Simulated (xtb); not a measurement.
# GeSi2N2H10 (SMILES N[SiH2]N[SiH2][GeH3]) at GFN0-xTB

Aim: the energy change on altering one bond length of GeSi2N2H10 at GFN0-xTB, from 2 runs. 

The calculation is run with xtb 6.7.1.

15 further runs of the same task are left out: 15 set aside as unsound or not needed.

## Step 1: The structure to begin with

GeSi2N2H10: 15 atoms, total charge 0, spin state singlet. As SMILES, `N[SiH2]N[SiH2][GeH3]`. Geometry: a GFN2-xTB relaxation, a rough one for these elements and not checked as a minimum. This is one conformer, not always the lowest.

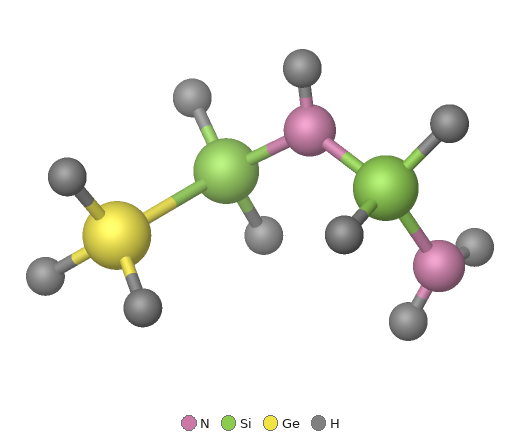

The structure, seen from a chosen angle (nitrogen pink, silicon green, germanium yellow, hydrogen grey).

## Step 2: Energy and gradient at GFN0-xTB

Input file .CHRG:

```
0
```

Input file .UHF:

```
0
```

Input file in.coord:

```
$coord angs
    -0.4879700    -2.2544100    -1.3351700  N
     0.7216000    -1.7261000    -0.2352200  Si
     1.1820100    -0.0566700    -0.4495700  N
     0.1513200     1.3278800    -0.4868900  Si
    -0.8272100     1.8116900     1.5838100  Ge
    -1.4429400    -1.9758900    -1.1806300  H
    -0.2842700    -2.2276200    -2.3211800  H
     1.9362500    -2.4860000    -0.5189700  H
     0.1481500    -1.9444000     1.0945100  H
     2.1443400     0.1421200    -0.2318100  H
    -0.8994300     1.0529700    -1.4738500  H
     0.9871200     2.4435700    -0.9421600  H
    -1.7959200     2.9633100     1.5717900  H
    -1.6416400     0.7243600     2.2297100  H
     0.1085900     2.2052000     2.6956400  H
$end
```

Launch:

```sh
$ xtb in.coord --gfn 0 --grad > out.txt
```

Log:

```text
* xtb version 6.7.1
[...]
          :  # basis functions                  58          :
[...]
          :  # electrons                        32          :
[...]
 Zeroth order Hamiltonian       ...        0 min,  0.001 sec ( 14.474%)
[...]
         ::                     SUMMARY                     ::
         :::::::::::::::::::::::::::::::::::::::::::::::::::::
         :: total energy             -17.210694234413 Eh    ::
         :: gradient norm              0.033540067515 Eh/a0 ::
         :: HOMO-LUMO gap              4.836693341999 eV    ::
         ::.................................................::
         :: H0 energy                -17.085155313151 Eh    ::
         :: repulsion energy           0.192658710915 Eh    ::
         :: electrostat energy        -0.313546143668 Eh    ::
         :: -> Gsolv                   0.000000000000 Eh    ::
         ::    -> Gsasa                0.000000000000 Eh    ::
         ::    -> Gshift               0.000000000000 Eh    ::
         :: dispersion energy         -0.004651488509 Eh    ::
         :: short-range corr.          0.000000000000 Eh    ::
         :: add. restraining           0.000000000000 Eh    ::
         :: total charge              -0.000000000000 e     ::
         :::::::::::::::::::::::::::::::::::::::::::::::::::::
[...]
        16        2.0000           -0.4196809             -11.4201 (HOMO)
        17                         -0.2419357              -6.5834 (LUMO)
[...]
     #   Z          covCN         q      C6AA      α(0)
     1   7 N        2.541    -1.309    69.841    12.510
     2  14 Si       3.571     0.855   127.000    20.920
     3   7 N        2.500    -1.171    60.541    11.645
     4  14 Si       3.683     0.543   135.998    21.563
     5  32 Ge       3.745     0.540   175.830    23.647
     6   1 H        0.861     0.427     0.434     1.031
     7   1 H        0.861     0.446     0.404     0.995
     8   1 H        0.919    -0.064     4.444     3.297
     9   1 H        0.918    -0.082     4.975     3.489
    10   1 H        0.862     0.393     0.492     1.099
    11   1 H        0.917    -0.077     4.818     3.433
    12   1 H        0.917    -0.096     5.429     3.644
    13   1 H        0.937    -0.144     7.367     4.244
    14   1 H        0.937    -0.128     6.629     4.026
[...]
     #   Z sym  total        # sym  WBO       # sym  WBO       # sym  WBO
 ---------------------------------------------------------------------------
     1   7 N    2.984 --     2 Si   1.039     7 H    0.957     6 H    0.956
     2  14 Si   3.863 --     1 N    1.039     3 N    0.937     8 H    0.897
                             9 H    0.886
     3   7 N    2.941 --     4 Si   0.989    10 H    0.941     2 Si   0.937
     4  14 Si   3.794 --     3 N    0.989     5 Ge   0.924    12 H    0.839
                            11 H    0.837
     5  32 Ge   3.817 --     4 Si   0.924    13 H    0.907    14 H    0.905
                            15 H    0.904
     6   1 H    0.973 --     1 N    0.956
     7   1 H    0.974 --     1 N    0.957
     8   1 H    0.914 --     2 Si   0.897
     9   1 H    0.917 --     2 Si   0.886
    10   1 H    0.965 --     3 N    0.941
[...]
          | TOTAL ENERGY              -17.210694234413 Eh   |
          | GRADIENT NORM               0.033540067515 Eh/α |
          | HOMO-LUMO GAP               4.836693341999 eV   |
           -------------------------------------------------
[...]
```

Standard error:

```text
normal termination of xtb
```

Wall time 0.042 s (1 thread of Intel Xeon Platinum 8375C at 2.90GHz (Ice Lake), shared host).

## Step 3: The distorted shape at the same level

Input file struc.xyz:

```xyz
15
GeH10N2Si2
N      0.02737    -2.94668    -1.31651
Si     1.23694    -2.41837    -0.21656
N      1.69735    -0.74894    -0.43091
Si     0.15132     1.32788    -0.48689
Ge    -0.82721     1.81169     1.58381
H     -0.92760    -2.66816    -1.16197
H      0.23107    -2.91989    -2.30252
H      2.45159    -3.17827    -0.50031
H      0.66349    -2.63667     1.11317
H      2.65968    -0.55015    -0.21315
H     -0.89943     1.05297    -1.47385
H      0.98712     2.44357    -0.94216
H     -1.79592     2.96331     1.57179
H     -1.64164     0.72436     2.22971
H      0.10859     2.20520     2.69564
```

Launch:

```sh
$ xtb --grad --gfn 0 -- struc.xyz > out.txt
```

Log:

```text
* xtb version 6.7.1
[...]
          :  # basis functions                  58          :
[...]
          :  # electrons                        32          :
[...]
 Zeroth order Hamiltonian       ...        0 min,  0.001 sec ( 14.706%)
[...]
         ::                     SUMMARY                     ::
         :::::::::::::::::::::::::::::::::::::::::::::::::::::
         :: total energy             -17.178761446042 Eh    ::
         :: gradient norm              0.036166264590 Eh/a0 ::
         :: HOMO-LUMO gap              3.028005069138 eV    ::
         ::.................................................::
         :: H0 energy                -17.026992412253 Eh    ::
         :: repulsion energy           0.175659703409 Eh    ::
         :: electrostat energy        -0.322972797864 Eh    ::
         :: -> Gsolv                   0.000000000000 Eh    ::
         ::    -> Gsasa                0.000000000000 Eh    ::
         ::    -> Gshift               0.000000000000 Eh    ::
         :: dispersion energy         -0.004455939334 Eh    ::
         :: short-range corr.          0.000000000000 Eh    ::
         :: add. restraining           0.000000000000 Eh    ::
         :: total charge               0.000000000000 e     ::
         :::::::::::::::::::::::::::::::::::::::::::::::::::::
[...]
        16        2.0000           -0.4255257             -11.5791 (HOMO)
        17                         -0.3142486              -8.5511 (LUMO)
[...]
     #   Z          covCN         q      C6AA      α(0)
     1   7 N        2.541    -1.299    69.053    12.439
     2  14 Si       3.479     0.875   128.610    21.233
     3   7 N        1.780    -1.138    63.555    11.849
     4  14 Si       2.870     0.438   200.931    30.337
     5  32 Ge       3.745     0.537   175.889    23.651
     6   1 H        0.861     0.432     0.425     1.021
     7   1 H        0.861     0.449     0.400     0.991
     8   1 H        0.919    -0.065     4.479     3.310
     9   1 H        0.918    -0.071     4.657     3.375
    10   1 H        0.861     0.434     0.422     1.018
    11   1 H        0.917    -0.093     5.313     3.605
    12   1 H        0.917    -0.100     5.562     3.689
    13   1 H        0.937    -0.140     7.198     4.195
    14   1 H        0.937    -0.127     6.626     4.024
[...]
     #   Z sym  total        # sym  WBO       # sym  WBO       # sym  WBO
 ---------------------------------------------------------------------------
     1   7 N    2.978 --     2 Si   1.033     7 H    0.957     6 H    0.956
     2  14 Si   4.024 --     3 N    1.130     1 N    1.033     8 H    0.899
                             9 H    0.896
     3   7 N    2.409 --     2 Si   1.130    10 H    0.967     4 Si   0.244
     4  14 Si   3.033 --     5 Ge   0.938    12 H    0.845    11 H    0.843
                             3 N    0.244
     5  32 Ge   3.816 --     4 Si   0.938    13 H    0.903    14 H    0.902
                            15 H    0.902
     6   1 H    0.973 --     1 N    0.956
     7   1 H    0.974 --     1 N    0.957
     8   1 H    0.915 --     2 Si   0.899
     9   1 H    0.917 --     2 Si   0.896
    10   1 H    0.980 --     3 N    0.967
[...]
          | TOTAL ENERGY              -17.178761446042 Eh   |
          | GRADIENT NORM               0.036166264590 Eh/α |
          | HOMO-LUMO GAP               3.028005069138 eV   |
           -------------------------------------------------
[...]
```

Standard error:

```text
normal termination of xtb
```

It took 0.038 s on 1 thread of Intel Xeon Platinum 8375C at 2.90GHz (Ice Lake), shared host.

## Step 4: What came out

Level: GFN0-xTB.

| quantity | value |
| --- | --- |
| first shape: total energy | -17.21069 Eh |
| first shape: dipole moment | 1.75 D |
| first shape: HOMO energy | -11.42 eV |
| first shape: LUMO energy | -6.58 eV |
| first shape: HOMO–LUMO gap | 4.84 eV |
| first shape: dispersion energy | -12.21 kJ/mol |
| first shape: largest force on an atom | 0.898 eV/Å |
| first shape: mean polarisability (D4 model) | 119.6 bohr³ |
| distorted shape: total energy | -17.17876 Eh |
| distorted shape: dipole moment | 7.95 D |
| distorted shape: HOMO energy | -11.58 eV |
| distorted shape: LUMO energy | -8.55 eV |
| distorted shape: HOMO–LUMO gap | 3.03 eV |
| distorted shape: dispersion energy | -11.70 kJ/mol |
| distorted shape: largest force on an atom | 0.844 eV/Å |
| distorted shape: mean polarisability (D4 model) | 128.8 bohr³ |
| energy change with the N3–Si4 bond stretched from 1.726 to 2.590 Å | 0.869 eV |

In words: With the N3–Si4 bond stretched from 1.726 to 2.590 Å the energy rises by 0.87 eV (83.8 kJ/mol). The first shape isn't relaxed at this level, so the change isn't measured from a minimum. The largest force (first shape) is 0.90 eV/Å: the shape isn't a stationary point for this species at this level.
